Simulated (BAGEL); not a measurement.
# A workflow on SiH4 (silane)

Wanted: a single-point energy (HF/cc-pVDZ), then the energy (NEVPT2(2,2)/cc-pVDZ), then the energy (CASPT2(2,2)/cc-pVDZ) of SiH4 (silane). 

The results are computed with BAGEL 1.2.2.

1 further run of the same task is left out (set aside as unsound or not needed).

### Step 1. Starting point

The species is SiH4 (5 atoms), meant as a singlet with charge 0. As SMILES, `[SiH4]`. Geometry: relaxed at PBE0-D4/def2-TZVP.

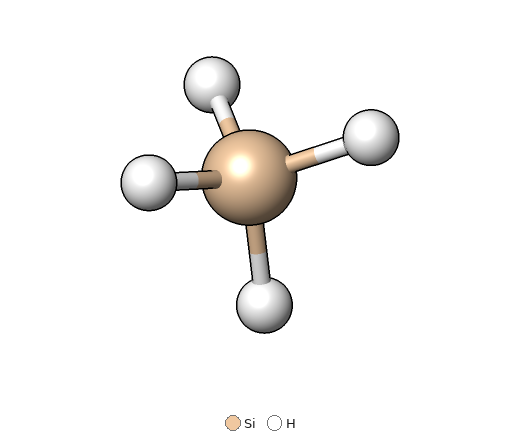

Viewed from a chosen angle; silicon light orange, hydrogen white.

### Step 2. A single-point energy at HF/cc-pVDZ (density fitting with svp-jkfit) (run 1)

The input, hf.json:

```json
{ "bagel" : [

{
  "title" : "molecule",
  "basis" : "cc-pvdz.json",
  "df_basis" : "svp-jkfit",
  "angstrom" : "true",
  "geometry" : [
    { "atom" : "Si", "xyz" : [    0.000011,    0.000033,   -0.000106 ] },
    { "atom" : "H", "xyz" : [    0.967611,   -0.688367,    0.890894 ] },
    { "atom" : "H", "xyz" : [   -1.330989,    0.044933,    0.655994 ] },
    { "atom" : "H", "xyz" : [   -0.105089,   -0.740267,   -1.282606 ] },
    { "atom" : "H", "xyz" : [    0.468500,    1.383800,   -0.264200 ] }
  ]
},
{
  "title" : "hf"
},
{
  "title" : "print",
  "file" : "orbitals.molden",
  "orbitals" : "true"
}

]}
```

The basis set cc-pVDZ is read from a file made from the Basis Set Exchange's data (not shown).

Launch:

```console
BAGEL_NUM_THREADS=1 BAGEL hf.json > hf.out
```

Output:

```text
* using 1 threads per process

  ===============================================================
  ===============================================================

  *** Geometry ***

  { "atom" : "Si", "xyz" : [      0.000021,      0.000062,     -0.000200 ] },
  { "atom" : "H", "xyz" : [      1.828520,     -1.300825,      1.683546 ] },
  { "atom" : "H", "xyz" : [     -2.515205,      0.084911,      1.239649 ] },
  { "atom" : "H", "xyz" : [     -0.198589,     -1.398902,     -2.423774 ] },
  { "atom" : "H", "xyz" : [      0.885337,      2.615003,     -0.499266 ] },

  Number of auxiliary basis functions:      200

  Since a DF basis is specified, we compute 2- and 3-index integrals:
    o Being stored without compression. Storage requirement is 0.002 GB

  Number of basis functions:       38
  Number of electrons      :       18

    * METHOD: MOLECULE                             0.03

  *** RHF ***

  === Nuclear Repulsion ===
    21.2707146966

      * DIIS with orbital gradients will be used.

  === RHF iteration (cc-pvdz.json) ===
      0       -291.21205800          0.01141628           0.00
      1       -291.24044538          0.00363200           0.00
      2       -291.24285583          0.00047859           0.00
      3       -291.24290623          0.00007704           0.00
      4       -291.24290820          0.00000749           0.00
      5       -291.24290822          0.00000048           0.00
      6       -291.24290822          0.00000005           0.00
      7       -291.24290822          0.00000000           0.00
    * SCF iteration converged.

    * Permanent dipole moment:
           (   -0.000006,    -0.000012,     0.000251) a.u.

    * METHOD: HF                                   0.05

    * METHOD: PRINT                                0.00

  ===============================================================
```

Run time: 0.2 s. Hardware: 1 thread of Arm Neoverse V2, shared host.

### Step 3. A single-point energy at NEVPT2(2,2)/cc-pVDZ (density fitting with svp-jkfit) (run 2)

The input, input.json:

```json
{ "bagel": [

{
  "title": "molecule",
  "basis": "cc-pvdz.json",
  "df_basis": "svp-jkfit",
  "angstrom": true,
  "geometry": [
    { "atom": "Si", "xyz": [    0.000011,    0.000033,   -0.000106 ] },
    { "atom": "H", "xyz": [    0.967611,   -0.688367,    0.890894 ] },
    { "atom": "H", "xyz": [   -1.330989,    0.044933,    0.655994 ] },
    { "atom": "H", "xyz": [   -0.105089,   -0.740267,   -1.282606 ] },
    { "atom": "H", "xyz": [    0.468500,    1.383800,   -0.264200 ] }
  ]
},
{ "title": "hf" },
{ "title": "casscf", "nstate": 1, "nact": 2, "nclosed": 8, "active": [8, 11], "maxiter": 200, "natocc": true },
{ "title": "nevpt2", "nstate": 1, "nact": 2, "nclosed": 8, "active": [8, 11], "maxiter": 200, "natocc": true, "ncore": 5 },
{ "title": "print", "file": "orbitals.molden", "orbitals": true }

]}
```

The basis set cc-pVDZ is read from a file made from the Basis Set Exchange's data (not shown).

Launch:

```console
BAGEL_NUM_THREADS=1 BAGEL input.json > input.out
```

Output:

```text
* using 1 threads per process

  ===============================================================
  ===============================================================

  *** Geometry ***

  { "atom" : "Si", "xyz" : [      0.000021,      0.000062,     -0.000200 ] },
  { "atom" : "H", "xyz" : [      1.828520,     -1.300825,      1.683546 ] },
  { "atom" : "H", "xyz" : [     -2.515205,      0.084911,      1.239649 ] },
  { "atom" : "H", "xyz" : [     -0.198589,     -1.398902,     -2.423774 ] },
  { "atom" : "H", "xyz" : [      0.885337,      2.615003,     -0.499266 ] },

  Number of auxiliary basis functions:      200

  Since a DF basis is specified, we compute 2- and 3-index integrals:
    o Being stored without compression. Storage requirement is 0.002 GB

[... 18 lines left out ...]
    * SCF iteration converged.
[... 1 line left out ...]
    * Permanent dipole moment:
[... 27 lines left out ...]
    * Second-order optimization converged. *
[... 1 line left out ...]
     guess   0:   closed 1.                   open ..

  === FCI iteration ===

      0  0      -291.24275278     6.90e-02      0.00
      1  0      -291.25620717     1.52e-03      0.00
      2  0 *    -291.25621825     2.62e-16      0.00

     * ci vector, state   0, <S^2> = 0.0000
       2.     0.9952724365
       .2    -0.0971224855

    * METHOD: CASSCF                               0.23

    * freezing 5 orbitals

  === DF-NEVPT2 calculation ===

    * 3-index integral transformation done
    * assembly done

      NEVPT2 correlation energy:   -0.1023095752      0.01

          (+0)     -0.0744570804
          (+0)'    -0.0029600058
          (+1)     -0.0028380972
          (+1)'    -0.0000000000
          (+2)     -0.0001491112
          (-1)     -0.0119650300
          (-1)'     0.0000000000
          (-2)     -0.0099402505

      NEVPT2 total energy:       -291.3585278230

    * METHOD: NEVPT2                               0.02

    * METHOD: PRINT                                0.00

  ===============================================================
```

Run time: 0.45 s. Hardware: 1 thread of Arm Neoverse V2, shared host.

### Step 4. The energy at CASPT2(2,2)/cc-pVDZ (density fitting with svp-jkfit) (run 3)

The input, input.json:

```json
{ "bagel" : [

{
  "title" : "molecule",
  "basis" : "cc-pvdz.json",
  "df_basis" : "svp-jkfit",
  "angstrom" : true,
  "geometry" : [
    { "atom" : "Si", "xyz" : [       0.000011,       0.000033,      -0.000106 ] },
    { "atom" : "H", "xyz" : [       0.967611,      -0.688367,       0.890894 ] },
    { "atom" : "H", "xyz" : [      -1.330989,       0.044933,       0.655994 ] },
    { "atom" : "H", "xyz" : [      -0.105089,      -0.740267,      -1.282606 ] },
    { "atom" : "H", "xyz" : [       0.468500,       1.383800,      -0.264200 ] }
  ]
},

{
  "title" : "hf"
},

{
  "title" : "casscf",
  "nstate" : 1,
  "nact" : 2,
  "nclosed" : 8,
  "nspin" : 0,
  "active" : [8, 11],
  "maxiter" : 200,
  "natocc" : true
},

{
  "title" : "print",
  "file" : "orbitals.molden",
  "orbitals" : true
},

{
  "title" : "smith",
  "method" : "caspt2",
  "ms" : true,
  "xms" : true,
  "sssr" : true,
  "shift" : 0.2,
  "shift_imag" : true,
  "ncore" : 5
}

]}
```

The basis set cc-pVDZ is read from a file made from the Basis Set Exchange's data (not shown).

Launch:

```console
BAGEL_NUM_THREADS=1 BAGEL input.json > input.out
```

Output:

```text
* using 1 threads per process

  ===============================================================
  ===============================================================

  *** Geometry ***

  { "atom" : "Si", "xyz" : [      0.000021,      0.000062,     -0.000200 ] },
  { "atom" : "H", "xyz" : [      1.828520,     -1.300825,      1.683546 ] },
  { "atom" : "H", "xyz" : [     -2.515205,      0.084911,      1.239649 ] },
  { "atom" : "H", "xyz" : [     -0.198589,     -1.398902,     -2.423774 ] },
  { "atom" : "H", "xyz" : [      0.885337,      2.615003,     -0.499266 ] },

  Number of auxiliary basis functions:      200

  Since a DF basis is specified, we compute 2- and 3-index integrals:
    o Being stored without compression. Storage requirement is 0.002 GB

[... 18 lines left out ...]
    * SCF iteration converged.
[... 1 line left out ...]
    * Permanent dipole moment:
[... 27 lines left out ...]
    * Second-order optimization converged. *
[... 9 lines left out ...]
     * ci vector, state   0, <S^2> = 0.0000
[... 16 lines left out ...]
    * Zeroth order energy : state  0       -1.0160769741
[... 4 lines left out ...]
       #      aibj      arbs      arbi      airj      risj      airs      arst      rist         Etot      error   time
[... 2 lines left out ...]
       0  -0.07444  -0.01205  -0.01213  -0.00322  -0.00023  -0.00257  -0.00000  -0.00000   -0.1046290  0.0023861   0.01
       1  -0.07458  -0.01210  -0.01218  -0.00334  -0.00025  -0.00267   0.00000  -0.00000   -0.1051242  0.0004781   0.01
       2  -0.07459  -0.01210  -0.01219  -0.00334  -0.00025  -0.00266  -0.00000  -0.00000   -0.1051440  0.0001196   0.01
       3  -0.07459  -0.01210  -0.01220  -0.00334  -0.00026  -0.00266  -0.00000  -0.00000   -0.1051450  0.0000253   0.01
       4  -0.07459  -0.01210  -0.01220  -0.00334  -0.00026  -0.00266  -0.00000  -0.00000   -0.1051450  0.0000047   0.01
       5  -0.07459  -0.01210  -0.01220  -0.00334  -0.00026  -0.00266  -0.00000  -0.00000   -0.1051450  0.0000007   0.01

      ------------------------------------------------------------------------------------------------------------------

    * CASPT2 energy : state  0     -291.3621940712
        w/o shift correction       -291.3613632556
        reference weight              0.9573732862

    * METHOD: SMITH                                0.05

  ===============================================================
```

Wall time 0.48 s (1 thread of Arm Neoverse V2, shared host).

### Step 5. What came out

| quantity | value |
| --- | --- |
| run 1, HF/cc-pVDZ: total energy | -291.24291 Eh |
| run 1, HF/cc-pVDZ: dipole moment | 0.00 D |
| run 1, HF/cc-pVDZ: HOMO energy | -13.18 eV |
| run 1, HF/cc-pVDZ: LUMO energy | 4.60 eV |
| run 1, HF/cc-pVDZ: HOMO–LUMO gap | 17.78 eV |
| run 2, NEVPT2(2,2)/cc-pVDZ: total energy | -291.35853 Eh |
| run 3, CASPT2(2,2)/cc-pVDZ: total energy | -291.36219 Eh |
